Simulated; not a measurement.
# Screened interactions in MoBr2 (1T sheet), part 3 of 3

Wanted: the parameters of a Hubbard-Kanamori model for MoBr2 (1T sheet).

Non-magnetic PBEsol, then constrained RPA, plane waves, PAW.

So far. Step 4 (Constrained RPA: Mo d, bands v2 to c3, 6×6×1 mesh …): On the Mo d shell, screening brings the on-site interaction from 10.6 eV down to U = 3.42 eV. Step 5 (Constrained RPA: Mo t2g + anion p, bands v8 to c1 …): On the Mo t2g shell, screening brings the on-site interaction from 11.6 eV down to U = 2.80 eV.

**6. Constrained RPA: Mo d + anion p, bands v8 to c3, 6×6×1 mesh, medium accuracy**

Level of this step: constrained RPA on PBEsol, plane waves, PAW.

Contents of input.yaml:

```yaml
crystal:
  lattice:
    - [0.0, 2.33236136, 2.33236136]
    - [2.33236136, -2.33236136, 0.0]
    - [17.46662, 17.46662, -17.46662]
  atoms:
    - { symbol: Mo, position: [0.0, 0.0, 0.3177617107] }
    - { symbol: Br, position: [0.3333333333, 0.6666666667, 0.3760534074] }
    - { symbol: Br, position: [0.6666666667, 0.3333333333, 0.259470014] }
  periodic: [true, true, false]
kpoints:
  mp_grid: { grid: [12, 12, 1] }
hamiltonian:
  xc: pbesol
scf:
  occupations: { method: gaussian, width: 0.08 }
  n_extra_bands: 19
  max_iter: 150
  lower_state_search: "off"
output:
  crpa:
    kmesh: [6, 6, 1]
    target_bands: [v8, c3]
    projections: [{ species: Mo, l: d, shell: 4 }, { species: Br, l: p, shell: 4 }]
  local_orbitals:
    kmesh: [12, 12, 1]
    orbitals: [{ species: Mo, l: d, shell: 4 }, { species: Br, l: p, shell: 4 }]
    window: { bands: [v8, c3] }
    seedname: lo
```

Run with:

```sh
$ dft run input.yaml --threads 4 --pin off --max-ram 14745MiB --backend cpu --events-out ev --progress --plain --runs-dir out
```

Numbers of over 12 decimals in the logs are rounded to 6 here.

What it wrote:

```text
[...]
Crystal: 3 atoms, lattice volume = 285.050 Å³
Basis set: ecut = 420 eV, 5693 PW (Γ)
Bands: 33, of which v1, the nominal top of the filled ones, is band 14 counted from 1 (13 counted from 0)
Symmetry: 12 space group operations
[...]
k-points: 19 of 144
[...]
SCF iter   1: F=—  HF=-10370.864673 eV  |F-HF|=—  |Δ(HF+E_count)|=         —  Δρ=2.51e-3  dr2=4.94e-2  ethr=1.77e-3  ⟨swp⟩=13.3  Hψ=5621  notcnv=0  defer=156
[...]
SCF iter   7: F=-10370.858339 eV  HF=-10370.858339 eV  |F-HF|=1.06e-8  |Δ(HF+E_count)|=   3.08e-7  Δρ=1.94e-6  dr2=8.08e-9  ethr=3.57e-10  ⟨swp⟩=21.7  Hψ=5835  notcnv=0
SCF 1 converged in 7 iterations: F = -10370.858339 eV  dr2 = 8.08e-9
[...]
cRPA screening: q 1/36
cRPA screening: q 2/36
cRPA screening: q 6/36 (q-point 3)
cRPA screening: q 10/36 (q-point 4)
cRPA screening: q 12/36 (q-point 8)
cRPA screening: q 14/36 (q-point 9)
cRPA screening: q 18/36 (q-point 10)
cRPA screening: q 22/36 (q-point 11)
cRPA screening: q 26/36 (q-point 12)
cRPA screening: q 28/36 (q-point 15)
cRPA screening: q 30/36 (q-point 16)
cRPA screening: q 34/36 (q-point 17)
cRPA screening: q 36/36 (q-point 22)
SCF converged after 7 iterations
Free energy (F): -10370.858339 eV
[...]
Internal energy: -10370.849737 eV  (E = F + TS)
E sigma→0 (E₀):  -10370.854038 eV
Entropy (-TS):   -0.008602 eV (-2.867 meV/atom)
Fermi energy:    -3.663074 eV
[...]
--- Band table (eV; the first three rows and the last of 19) ---
  k-point 0: bands = [... 10 lower, -6.1735, -6.1735, -5.7696, -4.6719, -4.6719, -2.5407, -2.5407, -1.0973, ... 15 higher]
  k-point 1: bands = [... 10 lower, -6.8856, -6.4003, -5.6261, -4.6154, -4.4590, -2.7810, -2.5389, -0.8190, ... 15 higher]
  k-point 2: bands = [... 10 lower, -7.9954, -6.7969, -5.5928, -4.5423, -4.0663, -3.0043, -2.4984, -0.2617, ... 15 higher]
  k-point 18: bands = [... 10 lower, -9.2106, -9.2106, -4.1598, -4.1598, -3.2958, -2.0381, -2.0381, 1.1661, ... 15 higher]
  the weakly bound empty levels are not read free of the cell's end (no_gap_told)
[...]
χ-basis size per q: N_G = 1015..1053
[...]
screened: U = 5.7875 eV, U' = 5.0225 eV, J = 0.3680 eV
      screened, to within: U = 1.9e-2 eV, U' = 1.9e-2 eV, J = 6.0e-4 eV
      bare: V = 13.2753 eV, V' = 12.2580 eV, J = 0.4899 eV
    Site 1, 4P, 3 of 3 p orbitals (Wannier functions 6, 7, 8; wannier90's mr 1, 2, 3):
      screened: U = 6.1717 eV, U' = 5.2303 eV, J = 0.4586 eV
      screened, to within: U = 1.7e-2 eV, U' = 1.7e-2 eV, J = 8.1e-4 eV
      bare: V = 12.3215 eV, V' = 10.9090 eV, J = 0.6863 eV
    Site 2, 4P, 3 of 3 p orbitals (Wannier functions 9, 10, 11; wannier90's mr 1, 2, 3):
      screened: U = 6.1717 eV, U' = 5.2303 eV, J = 0.4586 eV
      screened, to within: U = 1.7e-2 eV, U' = 1.7e-2 eV, J = 8.1e-4 eV
      bare: V = 12.3215 eV, V' = 10.9090 eV, J = 0.6863 eV
[...]
```

Wall time 5.6 min (4 threads of Arm Neoverse V1, shared host); peak memory 2 GiB.

Numbers from this step:

| Property | Result |
| --- | --- |
| U | 5.787 eV |
| U prime (inter-orbital) | 5.023 eV |
| J | 0.3680 eV |
| bare V | 13.28 eV |
| bare J | 0.4899 eV |
| stated bound on U | 0.01826 eV |
| U over bare V | 0.4360 |
| electrons in the window | 16.00 |
| head of the constrained inverse dielectric matrix | 0.7724 |
| least eigenvalue of the projection's overlap | 0.7194 |
| target functions | 11 |
| bands in the sums | 34 |
| r.m.s. miss of the model bands | 7.46e-4 eV |
| width of the target bands | 10.37 eV |
| weight of the projected orbitals in the window | 0.9532 |

On the Mo d shell, screening brings the on-site interaction from 13.3 eV down to U = 5.79 eV.

Kanamori averages over each shell's functions. Crpa shells, by row:

| site | element | shell | orbitals | U (eV) | U' (eV) | J (eV) | bare V (eV) | bare V' (eV) | bare J (eV) | bound on U (eV) |
| --- | --- | --- | --- | --- | --- | --- | --- | --- | --- | --- |
| 1 | Mo | 4D | 5 | 5.787 | 5.023 | 0.368 | 13.28 | 12.26 | 0.4899 | 0.01826 |
| 2 | Br | 4P | 3 | 6.172 | 5.23 | 0.4586 | 12.32 | 10.91 | 0.6863 | 0.01638 |
| 3 | Br | 4P | 3 | 6.172 | 5.23 | 0.4586 | 12.32 | 10.91 | 0.6863 | 0.01638 |

Projected local orbitals of the target window. The electronic bands at the labelled points (eV, zero at the Fermi level; # counts the bands kept):

| point | #5 | #6 | #7 | #8 | #9 | #10 | #11 |
| --- | --- | --- | --- | --- | --- | --- | --- |
| Γ | -2.51 | -2.51 | -2.11 | -1.01 | -1.01 | 1.12 | 1.12 |
| M | -4.98 | -3.72 | -2.80 | 0.83 | 0.98 | 1.45 | 2.29 |
| K | -5.55 | -5.55 | -0.50 | -0.50 | 0.37 | 1.62 | 1.62 |
| Γ | -2.51 | -2.51 | -2.11 | -1.01 | -1.01 | 1.12 | 1.12 |

The same for Kohn-Sham, solved directly:

| point | #5 | #6 | #7 | #8 | #9 | #10 | #11 |
| --- | --- | --- | --- | --- | --- | --- | --- |
| Γ | -2.51 | -2.51 | -2.11 | -1.01 | -1.01 | 1.12 | 1.12 |
| M | -4.98 | -3.72 | -2.80 | 0.83 | 0.98 | 1.45 | 2.29 |
| K | -5.55 | -5.55 | -0.50 | -0.50 | 0.37 | 1.62 | 1.62 |
| Γ | -2.51 | -2.51 | -2.11 | -1.01 | -1.01 | 1.12 | 1.12 |

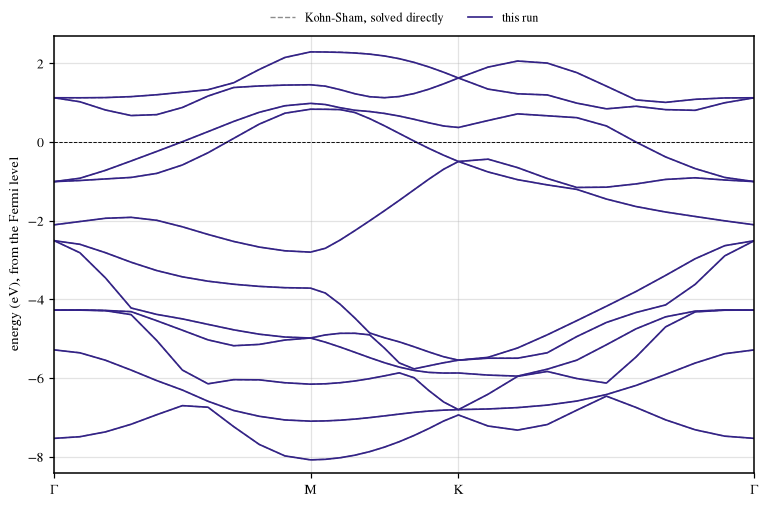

Electronic bands along the path; dashed: Kohn-Sham, solved directly.

**7. The windows together**

Times are wall times on 4 threads of Arm Neoverse V1, shared host, good to a factor of about two.

| target | bands | functions | width (eV) | bare V (eV) | U (eV) | U′ (eV) | J (eV) | U/V | time |
| --- | --- | --- | --- | --- | --- | --- | --- | --- | --- |
| Mo t2g | v2–c1 | 3 | 3.78 | 9.93 | 2.37 | 1.87 | 0.23 | 0.24 | 70 s |
| Mo d | v2–c3 | 5 | 5.09 | 10.65 | 3.42 | 2.87 | 0.26 | 0.32 | 1.9 min |
| Mo t2g + anion p | v8–c1 | 9 | 9.06 | 11.59 | 2.80 | 2.17 | 0.29 | 0.24 | 4.1 min |
| Mo d + anion p | v8–c3 | 11 | 10.37 | 13.28 | 5.79 | 5.02 | 0.37 | 0.44 | 5.6 min |

**8. Outcome**

```yaml
mo_t2g: U 2.37 eV, U′ 1.87 eV, J 0.23 eV, bare V 9.9 eV
mo_d: U 3.42 eV, U′ 2.87 eV, J 0.26 eV, bare V 10.6 eV
mo_t2g_anion_p: U 2.80 eV, U′ 2.17 eV, J 0.29 eV, bare V 11.6 eV
mo_d_anion_p: U 5.79 eV, U′ 5.02 eV, J 0.37 eV, bare V 13.3 eV
method: constrained RPA on non-magnetic PBEsol, 6×6×1 mesh, static; search for lower states off
```

In words: For Mo t2g, screening cuts the on-site interaction from 9.93 eV to 2.37 eV. U − 2J differs from U′ by +0.04 eV, so the Kanamori relation holds well. U is 0.63 times the width of the target bands. With the window Mo d U becomes 3.42 eV and the bare V 10.65 eV, so U/V goes from 0.24 to 0.32. With the window Mo t2g + anion p U becomes 2.80 eV and the bare V 11.59 eV, so U/V goes from 0.24 to 0.24; the change follows the shape of the functions more than the screening. The parent state is non-magnetic and the interaction static (zero frequency); U depends on the window and the orbitals, so it belongs to this model alone. The bands cross the Fermi level under this constraint, which need not be the crystal's state: magnetic order, correlation or a lattice distortion may open a gap. A window that holds the anion p bands defines a model with explicit ligands; its U belongs to that model and is not the U of DFT+U.

[Paths, hosts, dates, memory and timing lines, banners, echoed tables and standing remarks are left out of the program output.]

[Logs are printed without paths, hosts, clocks, repeated set-up lines and the standing remarks that a program may print on its own settings, such as how far it seeks lower states.]

[Runs of the session that timed out or met a known fault of the program may be left out.]

[Hosts, paths, dates, database ids (printed as entryN), source tags and the programs' standing remarks are cut or masked in the printed files.]
